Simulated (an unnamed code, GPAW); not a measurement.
**Ballistic transport through a Pd chain with one Cu atom in line, from relaxation to T(E)**

Wanted: T(E) of a Pd chain with one Cu atom in line at a relaxed geometry in two programs, beside the unrelaxed structure.

Program: GPAW 26.7.0 and the unnamed code. Level of theory: unnamed-code plane waves; relaxation of the junction with the lead ends held, in the first sound run; inputs show where later runs differ. Results are calculated unless marked as measured.

## 1. The starting structure

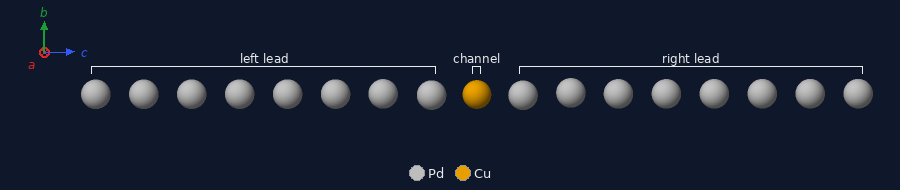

The cell as given, from the side, with the c axis across the page (palladium light grey, copper orange).

The cell holds 17 atoms: 16 Pd and 1 Cu. Cell: a = 9.000 Å, b = 9.000 Å, c = 42.246 Å, α = 90.0°, β = 90.0°, γ = 90.0°. Regions: left lead, 8 atoms (8 Pd); channel, 1 atom (1 Cu); right lead, 8 atoms (8 Pd). Vacuum lies along a and b. The structure is stacked along c, and the current runs across the ab planes.

## 2. Relaxation

Transmission follows bond lengths closely, so the atoms between the held lead ends are relaxed first, from a slightly shaken start that lets symmetry break.

Input file input.yaml:

```yaml
crystal:
  lattice:
    - [9.0, 0.0, 0.0]
    - [0.0, 9.0, 0.0]
    - [0.0, 0.0, 42.246]
  atoms:
    - { symbol: Pd, position: [0.5, 0.5, 0.0295886001] }
    - { symbol: Pd, position: [0.5, 0.5, 0.0887658003] }
    - { symbol: Pd, position: [0.5, 0.5, 0.1479430005] }
    - { symbol: Pd, position: [0.5, 0.5, 0.2071202007] }
    - { symbol: Pd, position: [0.5, 0.5, 0.2662974009] }
    - { symbol: Pd, position: [0.5, 0.5, 0.3254746011] }
    - { symbol: Pd, position: [0.5036708748, 0.5011281043, 0.3842683533] }
    - { symbol: Pd, position: [0.4957991938, 0.4936845958, 0.4438422371] }
    - { symbol: Cu, position: [0.4972981097, 0.4970928135, 0.4998423736] }
    - { symbol: Pd, position: [0.4998271799, 0.4924107239, 0.5568279695] }
    - { symbol: Pd, position: [0.493243848, 0.506198747, 0.6157675767] }
    - { symbol: Pd, position: [0.5, 0.5, 0.6745253989] }
    - { symbol: Pd, position: [0.5, 0.5, 0.7337025991] }
    - { symbol: Pd, position: [0.5, 0.5, 0.7928797993] }
    - { symbol: Pd, position: [0.5, 0.5, 0.8520569995] }
    - { symbol: Pd, position: [0.5, 0.5, 0.9112341997] }
    - { symbol: Pd, position: [0.5, 0.5, 0.9704113999] }
kpoints:
  mp_grid: { grid: [1, 1, 2] }
hamiltonian:
  xc: pbe
scf:
  occupations: { method: fermi_dirac, width: 0.1 }
relax:
  f_tol: 0.03
  max_steps: 80
  constraints: [{ sites: [0, 1, 2, 3, 4, 5, 11, 12, 13, 14, 15, 16] }]
```

The run is started by

```bash
> dft run input.yaml --threads 4 --pin off --max-ram 8192MiB --backend cpu --events-out ev --progress --plain --runs-dir out
```

Numbers of over 12 decimals in the logs are rounded to 6 here.

Output:

```text
Engine: dft, x86_64-unknown-linux-gnu
Pseudopotentials: kind: paw
Pseudopotential: Pd, paw, valence charge 18, recommended cutoff 420 eV (normal), Pd.paw
Pseudopotential: Cu, paw, valence charge 19, recommended cutoff 420 eV (normal), Cu.paw
Functional definition: PBE
  parameter kappa = 0.804
  parameter beta = 0.066725
  exchange = pbe_x(kappa = kappa, mu = beta*pi^2/3)
  correlation = pbe_c(beta = beta)
Crystal: 17 atoms, lattice volume = 3421.926 Å³
Basis set: ecut = 420 eV, 66897 PW (Γ), exchange–correlation on 128×128×576 points (8 copies of the dense FFT grid, shifted against one another)
Bands: 185, of which v1, the nominal top of the filled ones, is band 154 counted from 1 (153 counted from 0)
Symmetry: 1 space group operations
Space group: P1 (ITA 1), of the structure as read, at distance tolerance 1.5e-4 Å
k-points: 2
Non-local potential: Pd, projectors of the file, l = 0: 2, l = 1: 2, l = 2: 2, l = 3: 1
Non-local potential: Cu, projectors of the file, l = 0: 3, l = 1: 2, l = 2: 3, l = 3: 1
PAW form: soft (Blöchl's): semilocal exchange-correlation on the pseudo side does not see the compensation charge
PAW one-centre angular grid: Pd, 590 points (default); XC on 64 Gauss nodes
PAW one-centre angular grid: Cu, 590 points (default); XC on 64 Gauss nodes
Initial density: superposition of atomic densities (neutral atoms: chi_scale 0, normalization atom), corrected by the library's trained network
Initial wavefunctions: pseudopotential atomic-orbital guess
Functional: x = pbe(κ = 0.804, μ = 0.219515), c = pbe(β = 0.066725)
SCF iter   1: F=—  HF=-118149.416135 eV  |F-HF|=—  |Δ(HF+E_count)|=         —  Δρ=6.99e-3  dr2=6.81e0  ethr=1.77e-3  ⟨swp⟩=9.0  Hψ=1533  notcnv=0  defer=9
preconditioner: auto → LDOS  [metal: Δε(μ)=0.016 eV  Ē_g=3.932 eV  σ=0.100 eV  W_gap=0.04  n_scr=364 (ndim 8)  ℏωp=8.3 eV  f_vac=0.787  D(μ)=51.16/eV (n_scr^D=274)  β→1.0]
SCF iter   2: F=—  HF=-118149.129325 eV  |F-HF|=—  |Δ(HF+E_count)|=   2.87e-1  Δρ=3.54e-3  dr2=5.64e-1  ethr=1.77e-3  ⟨swp⟩=2.0  Hψ=453  notcnv=0  defer=18
SCF iter   3: F=—  HF=-118149.202849 eV  |F-HF|=—  |Δ(HF+E_count)|=   7.35e-2  Δρ=3.09e-3  dr2=5.19e-1  ethr=1.84e-4  ⟨swp⟩=2.0  Hψ=704  notcnv=0  defer=18
SCF iter   4: F=—  HF=-118149.175990 eV  |F-HF|=—  |Δ(HF+E_count)|=   2.69e-2  Δρ=1.12e-3  dr2=7.97e-2  ethr=1.69e-4  ⟨swp⟩=2.0  Hψ=420  notcnv=0  defer=18
SCF iter   5: F=—  HF=-118149.190269 eV  |F-HF|=—  |Δ(HF+E_count)|=   1.43e-2  Δρ=4.88e-4  dr2=1.84e-2  ethr=2.60e-5  ⟨swp⟩=1.5  Hψ=353  notcnv=0  defer=18
SCF iter   6: F=—  HF=-118149.194769 eV  |F-HF|=—  |Δ(HF+E_count)|=   4.50e-3  Δρ=5.08e-4  dr2=1.09e-2  ethr=5.98e-6  ⟨swp⟩=2.0  Hψ=410  notcnv=0  defer=18
SCF iter   7: F=—  HF=-118149.193530 eV  |F-HF|=—  |Δ(HF+E_count)|=   1.24e-3  Δρ=2.06e-4  dr2=1.60e-3  ethr=3.56e-6  ⟨swp⟩=1.5  Hψ=353  notcnv=0  defer=18
SCF iter   8: F=—  HF=-118149.194148 eV  |F-HF|=—  |Δ(HF+E_count)|=   6.18e-4  Δρ=1.16e-4  dr2=5.42e-4  ethr=5.22e-7  ⟨swp⟩=2.0  Hψ=390  notcnv=0  defer=18
SCF iter   9: F=—  HF=-118149.194439 eV  |F-HF|=—  |Δ(HF+E_count)|=   2.92e-4  Δρ=3.97e-5  dr2=7.90e-5  ethr=1.76e-7  ⟨swp⟩=2.0  Hψ=432  notcnv=0  defer=18
SCF iter  10: F=—  HF=-118149.194505 eV  |F-HF|=—  |Δ(HF+E_count)|=   6.57e-5  Δρ=2.94e-5  dr2=3.56e-5  ethr=7.33e-9  ⟨swp⟩=4.5  Hψ=1203  notcnv=0
SCF iter  11: F=-118149.194524 eV  HF=-118149.194528 eV  |F-HF|=4.44e-6  |Δ(HF+E_count)|=   2.31e-5  Δρ=1.43e-5  dr2=9.72e-6  ethr=7.33e-9  ⟨swp⟩=3.5  Hψ=903  notcnv=0
SCF 1 converged in 11 iterations: F = -118149.194524 eV  dr2 = 9.72e-6
  greatest PAW one-centre occupation: 1.000 electrons in one spin orbital (limit 2), on the Cu atom at site 8 (counted from 0), in its partial waves of l = 0
relax step   1: F+E_penalty+E_count = -118149.19452381 eV  Δ(F+E_penalty+E_count) = +0.000e0 eV  max|allowed force component| = 2.246e-1 eV/Å  Δτ_max = 0.0000 Å  (11 SCF iters, dr2 threshold 2.25e-5 eV, accepted)
Initial density: handed on by an earlier stage of this run
Initial wavefunctions: those handed on with the density
iter 1 solved again at ethr=6.76e-6 eV; its pass at ethr=3.10e-3 eV (dr2=2.07e-2 eV) is discarded
SCF iter   1: F=—  HF=-118149.200159 eV  |F-HF|=—  |Δ(HF+E_count)|=         —  Δρ=6.68e-4  dr2=2.08e-2  ethr=6.76e-6  ⟨swp⟩=2.0  Hψ=1017  notcnv=0  defer=18
preconditioner: auto → LDOS  [metal: Δε(μ)=0.007 eV  Ē_g=4.027 eV  σ=0.100 eV  W_gap=0.02  n_scr=364 (ndim 8)  ℏωp=8.3 eV  f_vac=0.787  D(μ)=52.60/eV (n_scr^D=290)  β→1.0]
SCF iter   2: F=—  HF=-118149.198309 eV  |F-HF|=—  |Δ(HF+E_count)|=   1.85e-3  Δρ=2.46e-4  dr2=2.52e-3  ethr=6.76e-6  ⟨swp⟩=2.5  Hψ=592  notcnv=0  defer=18
SCF iter   3: F=—  HF=-118149.199926 eV  |F-HF|=—  |Δ(HF+E_count)|=   1.62e-3  Δρ=1.60e-4  dr2=1.27e-3  ethr=8.22e-7  ⟨swp⟩=2.0  Hψ=602  notcnv=0  defer=18
SCF iter   4: F=—  HF=-118149.199895 eV  |F-HF|=—  |Δ(HF+E_count)|=   3.10e-5  Δρ=4.55e-5  dr2=1.84e-4  ethr=4.15e-7  ⟨swp⟩=2.0  Hψ=529  notcnv=0  defer=18
SCF iter   5: F=—  HF=-118149.200011 eV  |F-HF|=—  |Δ(HF+E_count)|=   1.17e-4  Δρ=5.11e-5  dr2=1.08e-4  ethr=6.00e-8  ⟨swp⟩=2.0  Hψ=627  notcnv=0  defer=18
SCF iter   6: F=—  HF=-118149.200037 eV  |F-HF|=—  |Δ(HF+E_count)|=   2.55e-5  Δρ=1.38e-5  dr2=1.73e-5  ethr=3.52e-8  ⟨swp⟩=2.0  Hψ=487  notcnv=0  defer=18
SCF iter   7: F=—  HF=-118149.200045 eV  |F-HF|=—  |Δ(HF+E_count)|=   8.39e-6  Δρ=9.10e-6  dr2=5.74e-6  ethr=5.62e-9  ⟨swp⟩=2.0  Hψ=434  notcnv=0  defer=18
SCF iter   8: F=-118149.200046 eV  HF=-118149.200047 eV  |F-HF|=8.83e-7  |Δ(HF+E_count)|=   1.53e-6  Δρ=4.36e-6  dr2=1.43e-6  ethr=1.03e-9  ⟨swp⟩=3.5  Hψ=1058  notcnv=0
SCF 2 converged in 8 iterations: F = -118149.200046 eV  dr2 = 1.43e-6
relax step   2: F+E_penalty+E_count = -118149.20004575 eV  Δ(F+E_penalty+E_count) = -5.522e-3 eV  max|allowed force component| = 1.016e-1 eV/Å  Δτ_max = 0.0171 Å  (8 SCF iters, dr2 threshold 3.15e-6 eV, accepted)
iter 1 solved again at ethr=1.10e-4 eV; its pass at ethr=3.10e-3 eV (dr2=3.38e-1 eV) is discarded
SCF iter   1: F=—  HF=-118149.303864 eV  |F-HF|=—  |Δ(HF+E_count)|=         —  Δρ=3.18e-3  dr2=2.77e-1  ethr=1.10e-4  ⟨swp⟩=1.0  Hψ=1472  notcnv=0  defer=21
preconditioner: auto → LDOS  [metal: Δε(μ)=0.014 eV  Ē_g=3.984 eV  σ=0.100 eV  W_gap=0.04  n_scr=364 (ndim 8)  ℏωp=8.3 eV  f_vac=0.787  D(μ)=53.05/eV (n_scr^D=306)  β→1.0]
SCF iter   2: F=—  HF=-118149.260694 eV  |F-HF|=—  |Δ(HF+E_count)|=   4.32e-2  Δρ=1.85e-3  dr2=1.20e-1  ethr=9.01e-5  ⟨swp⟩=3.5  Hψ=716  notcnv=0  defer=21
SCF iter   3: F=—  HF=-118149.231617 eV  |F-HF|=—  |Δ(HF+E_count)|=   2.91e-2  Δρ=6.90e-4  dr2=1.57e-2  ethr=3.92e-5  ⟨swp⟩=2.0  Hψ=651  notcnv=0  defer=21
SCF iter   4: F=—  HF=-118149.230178 eV  |F-HF|=—  |Δ(HF+E_count)|=   1.44e-3  Δρ=3.33e-4  dr2=8.25e-3  ethr=5.11e-6  ⟨swp⟩=2.0  Hψ=653  notcnv=0  defer=21
SCF iter   5: F=—  HF=-118149.230468 eV  |F-HF|=—  |Δ(HF+E_count)|=   2.90e-4  Δρ=1.79e-4  dr2=3.14e-3  ethr=2.69e-6  ⟨swp⟩=1.0  Hψ=349  notcnv=0  defer=21
SCF iter   6: F=—  HF=-118149.230658 eV  |F-HF|=—  |Δ(HF+E_count)|=   1.90e-4  Δρ=1.74e-4  dr2=1.50e-3  ethr=1.02e-6  ⟨swp⟩=1.0  Hψ=349  notcnv=0  defer=21
SCF iter   7: F=—  HF=-118149.230536 eV  |F-HF|=—  |Δ(HF+E_count)|=   1.21e-4  Δρ=5.26e-5  dr2=1.37e-4  ethr=4.90e-7  ⟨swp⟩=2.0  Hψ=366  notcnv=0  defer=21
SCF iter   8: F=—  HF=-118149.230657 eV  |F-HF|=—  |Δ(HF+E_count)|=   1.21e-4  Δρ=2.89e-5  dr2=5.53e-5  ethr=4.46e-8  ⟨swp⟩=2.0  Hψ=413  notcnv=0  defer=21
SCF iter   9: F=—  HF=-118149.232023 eV  |F-HF|=—  |Δ(HF+E_count)|=   1.37e-3  Δρ=1.65e-5  dr2=1.63e-5  ethr=1.80e-8  ⟨swp⟩=2.0  Hψ=443  notcnv=0  defer=21
SCF iter  10: F=—  HF=-118149.232028 eV  |F-HF|=—  |Δ(HF+E_count)|=   5.13e-6  Δρ=5.28e-6  dr2=1.59e-6  ethr=5.32e-9  ⟨swp⟩=2.0  Hψ=413  notcnv=0  defer=21
SCF iter  11: F=—  HF=-118149.232030 eV  |F-HF|=—  |Δ(HF+E_count)|=   1.81e-6  Δρ=2.15e-6  dr2=2.96e-7  ethr=5.17e-10  ⟨swp⟩=2.0  Hψ=449  notcnv=0  defer=21
SCF iter  12: F=-118149.232030 eV  HF=-118149.232030 eV  |F-HF|=9.58e-9  |Δ(HF+E_count)|=   1.72e-7  Δρ=1.08e-6  dr2=8.32e-8  ethr=3.26e-11  ⟨swp⟩=4.0  Hψ=1096  notcnv=0
SCF 3 converged in 12 iterations: F = -118149.232030 eV  dr2 = 8.32e-8
relax step   3: F+E_penalty+E_count = -118149.23202975 eV  Δ(F+E_penalty+E_count) = -3.198e-2 eV  max|allowed force component| = 1.212e-1 eV/Å  Δτ_max = 0.1613 Å  (12 SCF iters, accepted)
[...]
relax step   4: F+E_penalty+E_count = -118149.28498461 eV  Δ(F+E_penalty+E_count) = -5.295e-2 eV  max|allowed force component| = 1.098e-1 eV/Å  Δτ_max = 0.2000 Å  (10 SCF iters, dr2 threshold 3.01e-6 eV, accepted)
[...]
relax step   5: F+E_penalty+E_count = -118149.29154541 eV  Δ(F+E_penalty+E_count) = -6.561e-3 eV  max|allowed force component| = 8.439e-3 eV/Å  Δτ_max = 0.1011 Å  (9 SCF iters, dr2 threshold 9.90e-6 eV, accepted)
[...]
relax step   6: F+E_penalty+E_count = -118149.29155063 eV  Δ(F+E_penalty+E_count) = -5.228e-6 eV  max|allowed force component| = 8.520e-3 eV/Å  Δτ_max = 0.0000 Å  (5 SCF iters, accepted)
[...]
relax step   7: F+E_penalty+E_count = -118149.29201058 eV  Δ(F+E_penalty+E_count) = -4.599e-4 eV  max|allowed force component| = 9.948e-3 eV/Å  Δτ_max = 0.0520 Å  (11 SCF iters, accepted)
SCF iter   1: F=—  HF=-118149.293160 eV  |F-HF|=—  |Δ(HF+E_count)|=         —  Δρ=5.58e-4  dr2=8.37e-3  ethr=3.07e-5  ⟨swp⟩=4.5  Hψ=731  notcnv=0  defer=19
preconditioner: auto → LDOS  [metal: Δε(μ)=0.028 eV  Ē_g=3.939 eV  σ=0.100 eV  W_gap=0.07  n_scr=364 (ndim 8)  ℏωp=8.3 eV  f_vac=0.786  D(μ)=54.59/eV (n_scr^D=306)  β→1.0]
SCF iter   2: F=—  HF=-118149.292322 eV  |F-HF|=—  |Δ(HF+E_count)|=   8.38e-4  Δρ=3.38e-4  dr2=5.31e-3  ethr=2.73e-6  ⟨swp⟩=2.5  Hψ=716  notcnv=0  defer=21
SCF iter   3: F=—  HF=-118149.290903 eV  |F-HF|=—  |Δ(HF+E_count)|=   1.42e-3  Δρ=8.35e-5  dr2=1.97e-4  ethr=1.73e-6  ⟨swp⟩=2.0  Hψ=594  notcnv=0  defer=21
SCF iter   4: F=—  HF=-118149.290892 eV  |F-HF|=—  |Δ(HF+E_count)|=   1.12e-5  Δρ=4.53e-5  dr2=1.30e-4  ethr=6.42e-8  ⟨swp⟩=2.0  Hψ=672  notcnv=0  defer=21
SCF iter   5: F=—  HF=-118149.290880 eV  |F-HF|=—  |Δ(HF+E_count)|=   1.20e-5  Δρ=2.39e-5  dr2=2.99e-5  ethr=4.24e-8  ⟨swp⟩=2.0  Hψ=503  notcnv=0  defer=21
SCF iter   6: F=—  HF=-118149.292199 eV  |F-HF|=—  |Δ(HF+E_count)|=   1.32e-3  Δρ=2.03e-5  dr2=1.64e-5  ethr=9.73e-9  ⟨swp⟩=2.5  Hψ=470  notcnv=0  defer=21
SCF iter   7: F=—  HF=-118149.292201 eV  |F-HF|=—  |Δ(HF+E_count)|=   1.91e-6  Δρ=1.66e-5  dr2=1.00e-5  ethr=5.33e-9  ⟨swp⟩=2.0  Hψ=468  notcnv=0  defer=21
SCF iter   8: F=—  HF=-118149.292200 eV  |F-HF|=—  |Δ(HF+E_count)|=   3.34e-7  Δρ=7.52e-6  dr2=2.51e-6  ethr=3.27e-9  ⟨swp⟩=2.0  Hψ=351  notcnv=0  defer=21
SCF iter   9: F=—  HF=-118149.292200 eV  |F-HF|=—  |Δ(HF+E_count)|=   2.12e-8  Δρ=2.90e-6  dr2=3.62e-7  ethr=8.18e-10  ⟨swp⟩=1.0  Hψ=349  notcnv=0  defer=21
SCF iter  10: F=-118149.292200 eV  HF=-118149.292201 eV  |F-HF|=3.88e-8  |Δ(HF+E_count)|=   9.65e-8  Δρ=9.32e-7  dr2=5.29e-8  ethr=3.26e-11  ⟨swp⟩=3.0  Hψ=1253  notcnv=0
SCF 8 converged in 10 iterations: F = -118149.292200 eV  dr2 = 5.29e-8
relax step   8: F+E_penalty+E_count = -118149.29220050 eV  Δ(F+E_penalty+E_count) = -1.899e-4 eV  max|allowed force component| = 9.152e-3 eV/Å  Δτ_max = 0.0304 Å  (10 SCF iters, accepted)
SCF converged after 10 iterations
Free energy (F): -118149.292200 eV
Harris-Foulkes:  -118149.292201 eV  (|F-HF|=3.88e-8)
Internal energy: -118147.572201 eV  (E = F + TS)
E sigma→0 (E₀):  -118148.432201 eV
Entropy (-TS):   -1.720000 eV (-101.176 meV/atom)
Fermi energy:    -3.464376 eV
--- Per-component energies (eV) ---
  E_band       = -9250.607341
  E_kinetic    = 8534.019134
  E_local      = -110365.161230  (includes V_loc(G=0)·N_el)
  E_nonlocal   = 3916.807013
  E_hartree    = 48938.905872
  E_xc         = -2735.018431
  E_vxc        = -3424.561452  (∫ρ·V_xc dr)
  E_paw        = -61707.994487  (= ΣΔE_a)
  E_vpaw       = -5789.532148  (= ΣTr[D̂ρ^β])
  E_aug_tail   = 0.003579  (compensation charges beyond the density's cutoff)
  E_ewald      = -4729.133651
  E_smearing   = -1.720000  (= −TS)
  E_closure    = -0.000000  (closes the sum)
  Σ components = -118149.292200   (vs F -118149.292200, Δ=0.00e0)
--- Forces (eV/Å), atoms counted from 1 ---
  atom   1  Pd    -0.00001704    -0.00026312    -0.00289257
  atom   2  Pd     0.00004038     0.00035800    -0.00132412
  atom   3  Pd    -0.00014380    -0.00093414     0.00982098
  atom   4  Pd     0.00012924     0.00095346     0.00134886
  atom   5  Pd     0.00079419     0.00660676     0.02438455
  atom   6  Pd    -0.00101083    -0.00582057     0.12347189
  atom   7  Pd    -0.00117074    -0.00307297    -0.00207575
  atom   8  Pd     0.00209121     0.00227230    -0.00695259
  atom   9  Cu     0.00006966    -0.00242133     0.00837023
  atom  10  Pd    -0.00155034     0.00327273    -0.00678588
  atom  11  Pd     0.00081481    -0.00226224     0.00915183
  atom  12  Pd    -0.00016908    -0.00562549    -0.12541308
  atom  13  Pd     0.00016449     0.00678028    -0.02426407
  atom  14  Pd    -0.00001932     0.00099176    -0.00119086
  atom  15  Pd    -0.00001089    -0.00094055    -0.00985956
  atom  16  Pd     0.00001358     0.00036820     0.00135474
  atom  17  Pd    -0.00002262    -0.00026274     0.00287113
  max |Σ_I F_I| component: 1.57e-5 eV/Å
--- Relaxed structure (8 steps of the walk, 8 accepted, 0 SCFs on fresh bases) ---
  F+E_penalty+E_count = -118149.29220050 eV   max|allowed force component| = 9.152e-3 eV/Å
  atoms:
    - { symbol: Pd, position: [0.5, 0.5, 0.0295886001] }
    - { symbol: Pd, position: [0.5, 0.5, 0.0887658003] }
    - { symbol: Pd, position: [0.5, 0.5, 0.1479430005] }
    - { symbol: Pd, position: [0.5, 0.5, 0.2071202007] }
    - { symbol: Pd, position: [0.5, 0.5, 0.2662974009] }
    - { symbol: Pd, position: [0.5, 0.5, 0.3254746011] }
    - { symbol: Pd, position: [0.503046, 0.520565, 0.385325] }
    - { symbol: Pd, position: [0.491987, 0.446179, 0.444554] }
    - { symbol: Cu, position: [0.501777, 0.524542, 0.499985] }
    - { symbol: Pd, position: [0.498586, 0.445905, 0.555490] }
    - { symbol: Pd, position: [0.499995, 0.521103, 0.614674] }
    - { symbol: Pd, position: [0.5, 0.5, 0.6745253989] }
    - { symbol: Pd, position: [0.5, 0.5, 0.7337025991] }
    - { symbol: Pd, position: [0.5, 0.5, 0.7928797993] }
    - { symbol: Pd, position: [0.5, 0.5, 0.8520569995] }
    - { symbol: Pd, position: [0.5, 0.5, 0.9112341997] }
    - { symbol: Pd, position: [0.5, 0.5, 0.970411] }
```

Run time: 86 s. Hardware: 4 threads of Intel Xeon 6975P-C (Granite Rapids), shared host; peak memory 5.3 GiB.

The steps of the relaxation:

```csv
step,energy less that of the first step (eV),largest force component (eV/Å)
1,0.0000,0.2246
2,-0.0055,0.1016
3,-0.0375,0.1212
4,-0.0905,0.1098
5,-0.0970,0.0084
6,-0.0970,0.0085
7,-0.0975,0.0099
8,-0.0977,0.0092
```

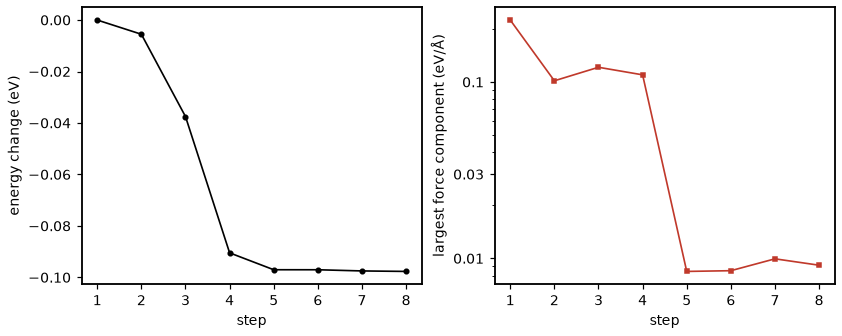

Energy and largest force along the relaxation.

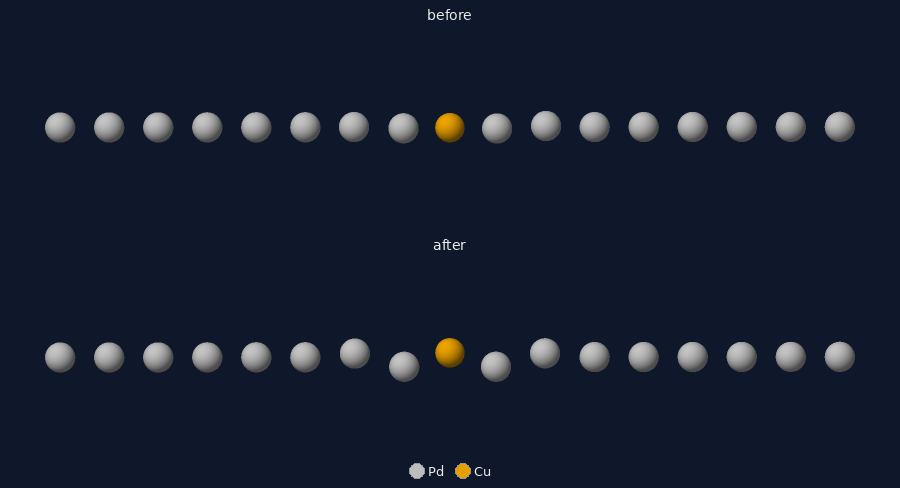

Before and after, at one scale.

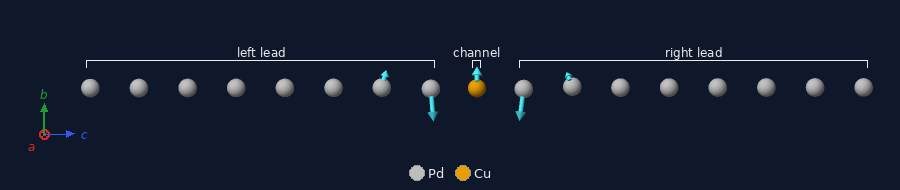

Displacements in the relaxation, exaggerated; the longest in the cell stands for 0.43 Å.

The atoms that moved most (Å):

```csv
atom,dx,dy,dz,length
Pd8,-0.034,-0.428,0.030,0.430
Pd10,-0.011,-0.419,-0.057,0.423
Cu9,0.040,0.247,0.006,0.250
Pd7,-0.006,0.175,0.045,0.181
Pd11,0.061,0.134,-0.046,0.154
```

This step gave:

| Item | Value |
| --- | --- |
| free energy | -118149.2922 eV |
| smearing term TS | 1.720 eV |
| symmetry operations | 1 |

The relaxation lowered the energy of the cell by 0.0977 eV.

(Part 1 of 4 ends here.)

[Logs are printed without paths, hosts, clocks, repeated set-up lines and the standing remarks that a program may print on its own settings, such as how far it seeks lower states.]

[Hosts, paths, dates, database ids (printed as entryN), source tags and the programs' standing remarks are cut or masked in the printed files.]
